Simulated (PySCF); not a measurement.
## Run report: C$_{3}$H$_{5}$Ga, excited-state calculation

System: C$_{3}$H$_{5}$Ga, SMILES C#[C][GaH][CH3].
Method: TDA WP04/def2-SVPD, vertical, gas phase, core orbitals frozen in the response (PySCF 2.14.0).

The geometry comes from this level: GFN2-xTB. It belongs to a series of runs on one base structure; here: WP04/def2-SVPD; 6 states, TDA.

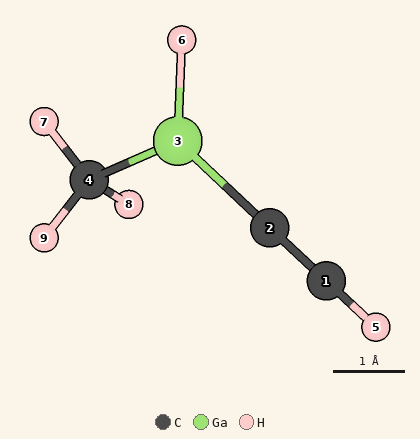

The structure as given in the input (ball-and-stick view, seen at a tilt; atoms are numbered from 1 in the order of the input). Sticks mark near contacts. Bond lengths as drawn: C–C 1.21 Å, C–Ga 1.97 to 2.02 Å, C–H 1.06 to 1.09 Å and Ga–H 1.58 Å.

## Results in brief

```tsv
quantity	value
outcome	converged
total energy	−2055.418835 hartree
HOMO	−8.70 eV
LUMO	−3.32 eV
dipole moment	0.85 D
mean polarisability	60.95 a.u.
lowest singlet excitation	4.65 eV
hardware	1 CPU thread, shared host
wall time	5.2 s
peak memory	0.58 GiB
```

## Remarks

Settings chosen away from the usual ones: WP04/def2-SVPD; 6 states, TDA. Spin–orbit coupling is left out, which matters for the heavy atoms.

## Input
```
{"job": {"kind": "uv", "xc": "WP04", "basis": "def2-SVPD", "nstates": 6, "ntriplets": 2, "tda": true}, "charge": 0, "multiplicity": 1}
C      2.809845     0.437837     0.101104
C      1.610180     0.543187    -0.008258
Ga    -0.340358     0.722838    -0.187640
C     -1.608740    -0.830711     0.066344
H      3.857534     0.347505     0.196504
H     -0.777250     2.194998    -0.545328
H     -2.649864    -0.531484    -0.085615
H     -1.374714    -1.635038    -0.637408
H     -1.513072    -1.243139     1.075116
```

The first line tells a small driver script what to run in PySCF; the rest is the geometry in Å.

Launch command:
```bash
OMP_NUM_THREADS=1 python <driver script> task.json out
```

## What the program printed
```
coarse grid: 35320 points
cycle   1  E = -2055.2972028009  dE = -3.693e-01  |g| = 6.423e-01  |ddm| = 7.008e+00
cycle   2  E = -2055.2027653131  dE =  9.444e-02  |g| = 8.404e-01  |ddm| = 2.362e+00
cycle   3  E = -2055.4171959936  dE = -2.144e-01  |g| = 9.262e-02  |ddm| = 1.312e+00
cycle   4  E = -2055.4180912091  dE = -8.952e-04  |g| = 5.507e-02  |ddm| = 1.974e-01
cycle   5  E = -2055.4185737114  dE = -4.825e-04  |g| = 3.351e-02  |ddm| = 9.730e-02
cycle   6  E = -2055.4188483677  dE = -2.747e-04  |g| = 3.566e-03  |ddm| = 4.184e-02
cycle   7  E = -2055.4188524777  dE = -4.110e-06  |g| = 3.850e-04  |ddm| = 8.696e-03
final grid: 73776 points
cycle   8  E = -2055.4188351441  dE = -1.832e-08  |g| = 4.601e-04  |ddm| = 6.670e-03
cycle   9  E = -2055.4188350547  dE =  8.945e-08  |g| = 7.976e-04  |ddm| = 1.940e-03
cycle  10  E = -2055.4188351740  dE = -1.193e-07  |g| = 2.381e-04  |ddm| = 1.159e-03
cycle  11  E = -2055.4188351883  dE = -1.430e-08  |g| = 3.493e-05  |ddm| = 3.046e-04
cycle  12  E = -2055.4188351886  dE = -3.020e-10  |g| = 3.055e-06  |ddm| = 5.846e-05
```

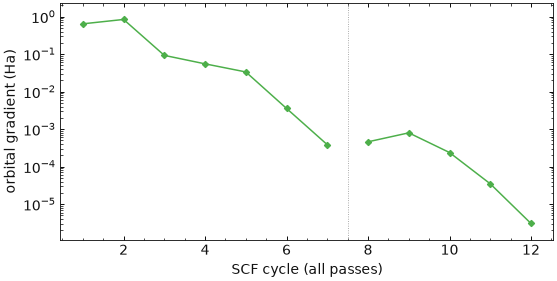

Convergence of the self-consistent field: orbital gradient against the SCF cycle. The dotted line marks the change from a coarse to the final integration grid. The first 7 cycles use a coarse grid, the final grid takes over at cycle 8, and the field converges after 12 cycles in all.

```
converged SCF energy = -2055.4188351886

Static polarisability (au): isotropic 60.950, principal 42.871 57.075 82.905

Singlet excitations
state   eV       nm        f      main configurations
  1   4.6515    266.5   0.00006   H->L 0.99
  2   5.3999    229.6   0.05586   H-1->L 0.85
  3   5.5835    222.1   0.00000   H-2->L 0.99
  4   6.4575    192.0   0.00967   H-3->L 0.98
  5   6.6924    185.3   0.00084   H-1->L+1 0.72, H-1->L+2 0.26
  6   7.0555    175.7   0.13679   H->L+1 0.75, H-1->L+4 0.09

Triplet excitations (Tamm-Dancoff, eV): 4.3876 4.4335
```

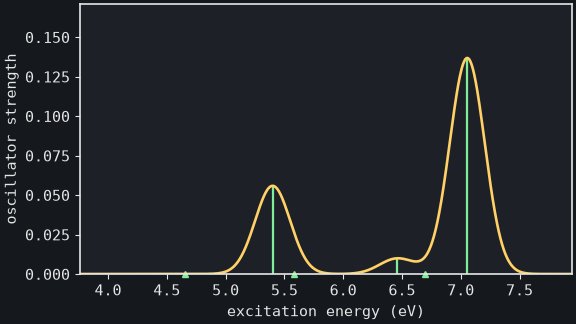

Computed excitations as sticks (degenerate states added up, dark ones marked on the axis), with a Gaussian envelope of 0.35 eV full width at half maximum, scaled to the tallest. Of the 6 states the lowest lies at 4.65 eV (f = 0.000); the strongest line is at 7.06 eV, or 176 nm (f = 0.137).

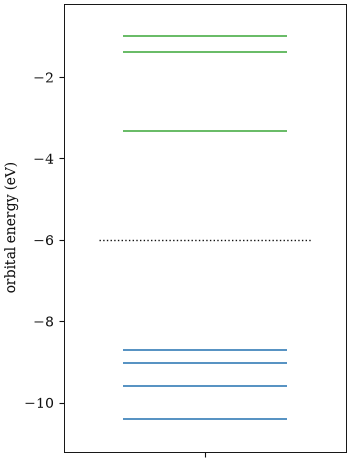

Orbital energies near the frontier; the dotted line parts filled from empty levels, and levels within 0.02 eV of each other stand side by side. Highest filled −8.70 eV, lowest empty −3.32 eV, 5.38 eV apart.

Hardware: one thread of AMD EPYC 9R14. The machine was shared with other jobs.
